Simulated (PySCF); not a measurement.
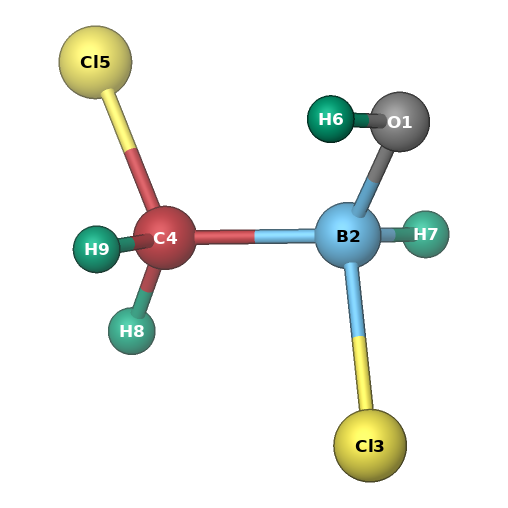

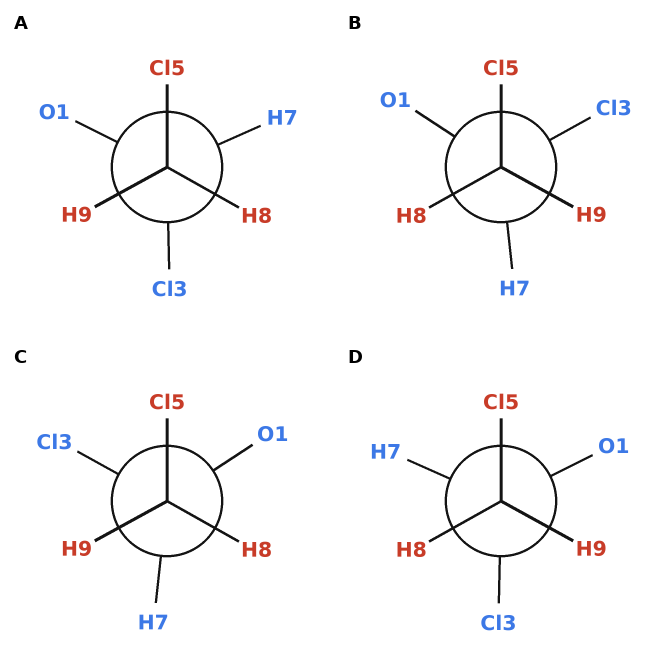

Depth is shown by fading: the farther an atom, the more it takes the colour of the background. Bonds that would overlap in a projection are set slightly apart. The species has charge −1 and is a spin singlet. The computed structure is the end point of a PBE0-D3(BJ)/def2-SVP optimisation. No frequency run is at hand to confirm it as a minimum.

Question: Which Newman projection shows the view along C4–B2, with C4 in front?

Answer: D. The torsion angle Cl5–C4–B2–Cl3 is −179°, antiperiplanar (anti).

The PBE0-D3(BJ)/def2-SVP geometry optimisation behind this (9 atoms in its input) needed 12 s on one thread (processor not recorded).
